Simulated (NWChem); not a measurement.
**C2H5P: single-point calculation**

- system: C2H5P
- method: PBE/jun-cc-pV(D+d)Z, RKS, dispersion D3(BJ) (NWChem 7.3.0)

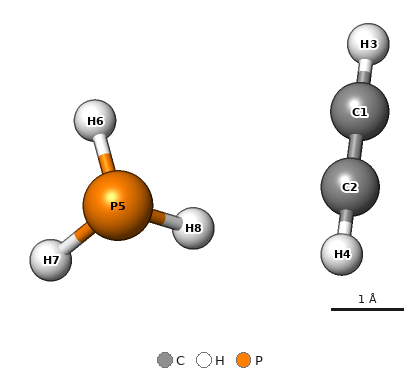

*The structure (ball-and-stick view, seen at a tilt; atoms are numbered from 1 in the order of the input).*

## Summary

- outcome: converged
- total energy: −420.201943 hartree
- dispersion energy: −0.003835 hartree
- hardware: 1 thread of Intel Xeon (Sapphire Rapids), 192 GiB of memory available, shared host
- wall time: 20 s
- peak memory: 0.12 GiB

## The input
```
start a
title "C2H5P energy"
memory total 2200 mb
charge 0

geometry units angstroms noautosym nocenter noautoz
C      0.155500    -0.542100     0.200400
C     -0.155500     0.542100    -0.200400
H      0.432200    -1.506500     0.556900
H     -0.432200     1.506500    -0.556900
P     -1.051280    -1.276530    -3.492920
H     -0.666150    -2.643050    -3.501990
H     -1.872470    -1.420790    -4.642080
H     -2.129540    -1.506560    -2.598440
end

basis spherical bse
* library "jun-cc-pV(D+d)Z"
end

dft
xc xpbe96 cpbe96
disp vdw 4
grid fine
convergence energy 1e-08
maxiter 100
mulliken
print low
end

task dft energy
```

Run as:
```bash
nwchem a.nw > a.out
```

## The program's output
```
Northwest Computational Chemistry Package (NWChem) 7.3.0
             --------------------------------------------------------

           Job information
           ---------------

    nwchem branch   = 7.3.0
    use scalapack   = T
    input           = a.nw
    prefix          = a.
    data base       = ./a.db
    status          = startup
    nproc           =        1

           Memory information
           ------------------

    heap     =     72089594 doubles =      550.0 Mbytes
    stack    =     72089599 doubles =      550.0 Mbytes
    global   =    144179200 doubles =     1100.0 Mbytes (distinct from heap & stack)
    total    =    288358393 doubles =     2200.0 Mbytes
    verify   = yes
    hardfail = no

           Directory information
           ---------------------

  0 permanent = .
  0 scratch   = .

                                NWChem Input Module
                                -------------------

                                   C2H5P energy
                                   ------------

 Scaling coordinates for geometry "geometry" by  1.889725989
 (inverse scale =  0.529177249)

                             Geometry "geometry" -> ""
                             -------------------------

 Output coordinates in angstroms (scale by  1.889725989 to convert to a.u.)

  No.       Tag          Charge          X              Y              Z
 ---- ---------------- ---------- -------------- -------------- --------------
    1 C                    6.0000     0.15550000    -0.54210000     0.20040000
    2 C                    6.0000    -0.15550000     0.54210000    -0.20040000
    3 H                    1.0000     0.43220000    -1.50650000     0.55690000
    4 H                    1.0000    -0.43220000     1.50650000    -0.55690000
    5 P                   15.0000    -1.05128000    -1.27653000    -3.49292000
    6 H                    1.0000    -0.66615000    -2.64305000    -3.50199000
    7 H                    1.0000    -1.87247000    -1.42079000    -4.64208000
    8 H                    1.0000    -2.12954000    -1.50656000    -2.59844000

      Atomic Mass
      -----------

      C                 12.000000
      H                  1.007825
      P                 30.973760

 Effective nuclear repulsion energy (a.u.)      75.5439133297

            Nuclear Dipole moment (a.u.)
            ----------------------------
        X                 Y               Z
 ---------------- ---------------- ----------------
   -38.6210103300   -46.7109083898  -119.3103258300

            XYZ format geometry
            -------------------
     8
 geometry
 C                     0.15550000    -0.54210000     0.20040000
 C                    -0.15550000     0.54210000    -0.20040000
 H                     0.43220000    -1.50650000     0.55690000
 H                    -0.43220000     1.50650000    -0.55690000
 P                    -1.05128000    -1.27653000    -3.49292000
 H                    -0.66615000    -2.64305000    -3.50199000
 H                    -1.87247000    -1.42079000    -4.64208000
 H                    -2.12954000    -1.50656000    -2.59844000

 ==============================================================================
                                internuclear distances
 ------------------------------------------------------------------------------
       center one      |      center two      | atomic units |  angstroms
 ------------------------------------------------------------------------------
    2 C                |   1 C                |     2.26204  |     1.19702
    3 H                |   1 C                |     2.01211  |     1.06476
    4 H                |   2 C                |     2.01211  |     1.06476
    6 H                |   5 P                |     2.68300  |     1.41978
    7 H                |   5 P                |     2.68297  |     1.41977
    8 H                |   5 P                |     2.68291  |     1.41974
 ------------------------------------------------------------------------------
                         number of included internuclear distances:          6
 ==============================================================================

 ==============================================================================
                                 internuclear angles
 ------------------------------------------------------------------------------
        center 1       |       center 2       |       center 3       |  degrees
 ------------------------------------------------------------------------------
    2 C                |   1 C                |   3 H                |   180.00
    1 C                |   2 C                |   4 H                |   180.00
    6 H                |   5 P                |   7 H                |    93.09
    6 H                |   5 P                |   8 H                |    93.10
    7 H                |   5 P                |   8 H                |    93.11
 ------------------------------------------------------------------------------
                            number of included internuclear angles:          5
 ==============================================================================

 Summary of "ao basis" -> "" (spherical)
 ------------------------------------------------------------------------------
       Tag                 Description            Shells   Functions and Types
 ---------------- ------------------------------  ------  ---------------------
 *                      jun-cc-pV(D+d)Z               on all atoms

  pbe96 is a nonlocal functional; adding pw91lda local functional.

                                 NWChem DFT Module
                                 -----------------

                                   C2H5P energy

                      Basis "ao basis" -> "ao basis" (spherical)
                      -----
  [basis functions not shown]

 Summary of "ao basis" -> "ao basis" (spherical)
 ------------------------------------------------------------------------------
       Tag                 Description            Shells   Functions and Types
 ---------------- ------------------------------  ------  ---------------------
 C                      jun-cc-pV(D+d)Z              8       18   4s3p1d
 H                      jun-cc-pV(D+d)Z              3        5   2s1p
 P                      jun-cc-pV(D+d)Z             11       27   5s4p2d

  Caching 1-el integrals
   Time after variat. SCF:      0.8

     ---------------------------------------------
      Total Density - Mulliken Population Analysis
     ---------------------------------------------

    Atom       Charge   Shell Charges
 -----------   ------   -------------------------------------------------------
    1 C    6     6.13   2.00  0.74  0.65  0.05  1.93  0.71  0.00  0.04
    2 C    6     6.12   2.00  0.74  0.65  0.04  1.93  0.71 -0.00  0.04
    3 H    1     0.87   0.63  0.21  0.03
    4 H    1     0.87   0.63  0.21  0.03
    5 P   15    15.24   2.00  2.01  0.91  0.77  0.03  6.00  1.73  1.61  0.09  0.00  0.08
    6 H    1     0.92   0.65  0.26  0.02
    7 H    1     0.93   0.65  0.26  0.02
    8 H    1     0.92   0.65  0.26  0.02
   Time prior to 1st pass:      0.8

           Memory utilization after 1st SCF pass:
           Heap Space remaining (MW):       36.60            36600706
          Stack Space remaining (MW):       72.09            72088916

   convergence    iter        energy       DeltaE   RMS-Dens  Diis-err    time
 ---------------- ----- ----------------- --------- --------- ---------  ------
 d= 0,ls=0.0,diis     1   -420.1658734833 -4.96D+02  6.45D-03  3.39D-01     3.5
 d= 0,ls=0.0,diis     2   -420.1949948638 -2.91D-02  2.85D-03  4.37D-02     5.6
 d= 0,ls=0.0,diis     3   -420.1995192911 -4.52D-03  1.24D-03  1.61D-02     7.9
 d= 0,ls=0.0,diis     4   -420.2011207851 -1.60D-03  5.63D-04  6.06D-03    10.2
 d= 0,ls=0.0,diis     5   -420.2018356050 -7.15D-04  1.85D-04  7.68D-04    12.4
  Resetting Diis
 d= 0,ls=0.0,diis     6   -420.2019415450 -1.06D-04  2.86D-05  1.01D-05    14.7
 d= 0,ls=0.0,diis     7   -420.2019430113 -1.47D-06  5.46D-06  7.50D-08    17.2
 d= 0,ls=0.0,diis     8   -420.2019430088  2.51D-09  3.21D-06  8.71D-08    19.5

         Total DFT energy =     -420.201943008794
      One electron energy =     -726.867027669075
           Coulomb energy =      266.652542041752
    Exchange-Corr. energy =      -35.527535417349
 Nuclear repulsion energy =       75.543913329726

    Dispersion correction =       -0.003835293848

 Numeric. integr. density =       31.999999917375

     Total iterative time =     18.7s

     ---------------------------------------------
      Total Density - Mulliken Population Analysis
     ---------------------------------------------

    Atom       Charge   Shell Charges
 -----------   ------   -------------------------------------------------------
    1 C    6     6.05   2.02  0.66  0.62  0.07  2.04  0.60  0.02  0.02
    2 C    6     6.01   2.02  0.66  0.62  0.06  2.04  0.58  0.00  0.02
    3 H    1     0.97   0.74  0.19  0.03
    4 H    1     0.97   0.74  0.19  0.03
    5 P   15    15.17   2.00  2.04  0.92  0.78  0.04  6.01  1.81  1.36  0.11  0.00  0.10
    6 H    1     0.95   0.72  0.21  0.02
    7 H    1     0.95   0.72  0.22  0.02
    8 H    1     0.94   0.72  0.21  0.02

     -------------------------------------------
      Total Density - Lowdin Population Analysis
     -------------------------------------------

    Atom       Charge   Shell Charges
 -----------   ------   -------------------------------------------------------
    1 C    6     6.10   1.85  0.61  0.39  0.09  1.80  1.10  0.16  0.10
    2 C    6     6.10   1.85  0.61  0.39  0.09  1.80  1.09  0.17  0.10
    3 H    1     0.91   0.58  0.24  0.09
    4 H    1     0.91   0.58  0.24  0.09
    5 P   15    15.02   2.00  1.80  0.88  0.62  0.12  5.94  1.71  1.53  0.26  0.00  0.15
    6 H    1     0.98   0.61  0.32  0.05
    7 H    1     0.99   0.61  0.33  0.05
    8 H    1     0.98   0.60  0.32  0.05

 Task  times  cpu:       19.5s     wall:       19.5s
 Total times  cpu:       19.5s     wall:       19.5s
```

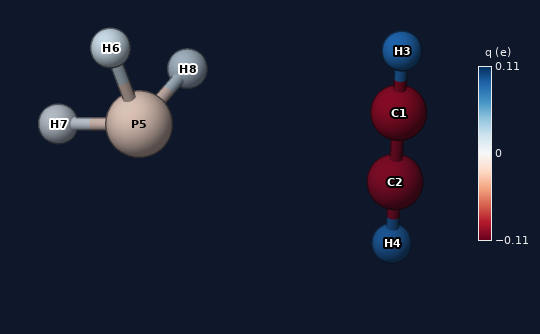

*Löwdin charges, as the colour of each atom (ball-and-stick view, seen at a tilt; atoms are numbered from 1 in the order of the input).*

By element: C −0.10, H +0.01 to +0.09 and P −0.02 e.
